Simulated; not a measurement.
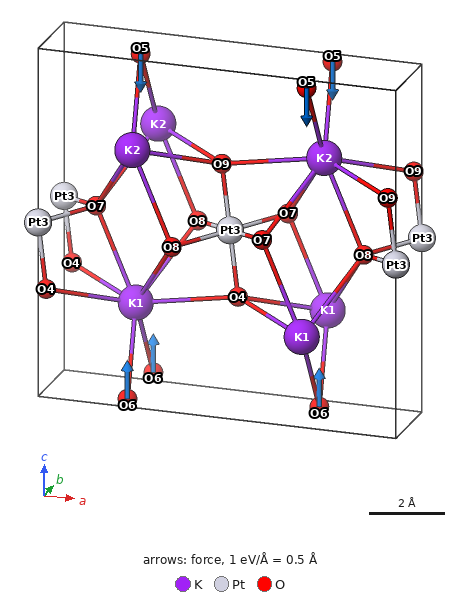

Starting geometry of a crystal of K$_{2}$PtO$_{6}$ (built on the V2CdO6-12 type type) with the computed forces as blue arrows. Style: ball-and-stick. Shown: the conventional cell (2 times the calculation's cell), slightly off an axis. Lengths and directions refer to the drawn axes.

Level of theory: DFT, r2SCAN+rVV10, plane waves, PAW. Set-up: plane-wave cutoff 500 eV; k-point mesh 8 × 8 × 4; occupations fermi dirac; smearing width 0.03 eV; no spin polarisation; cell and atoms relaxed; force threshold 0.01 eV/Å; at most 120 steps.

Question: Is this structure relaxed? If not, where do the atoms go?

Answer: It isn't relaxed: the largest force vector, on O atoms, is 2.17 eV/Å. The final displacements have little in common with the starting forces (cosine between the two patterns 0.18). Over 11 accepted moves (13 points after the start) the energy falls by 29.6 meV per atom. Largest force component: 2.2 eV/Å at the start, 0.0075 eV/Å at the end. The pressure goes from −1.27 to 0.02 GPa. The line search rejected the trial step at point 6 of the run. The SCF was repeated once at an unchanged geometry on a basis and grid sized afresh for the cell, which shifted the energy by 0.5 meV per atom at most. The largest moves relative to the cell, 0.33 Å, are those of K1 and K2. K1 goes roughly along −a. By element the largest moves are K 0.33 Å, O 0.28 Å. Pt stays in place. The volume changes by −6.2 %, with a 9.868 → 9.801 Å (−0.7 %), b 3.109 → 3.029 Å (−2.6 %), c 9.598 → 9.495 Å (−1.1 %), β 93.7° → 102.1°. Some distances before and after: K1–O5 2.731 → 2.856 Å, K1–K1 3.109 → 3.029 Å, K1–O8 2.850 → 2.785 Å, K1–O7 2.832 → 2.781 Å. Among the angles between lasting bonds that change: O7–Pt3–O8 77.8° → 80.5°, O7–Pt3–O7 102.2° → 99.5°, Pt3–O7–Pt3 102.2° → 99.5°. The space group stays C2/m (No. 12). The run took 5.6 min on 4 threads of Arm Neoverse V2 (shared host), peak memory 1.5 GiB.
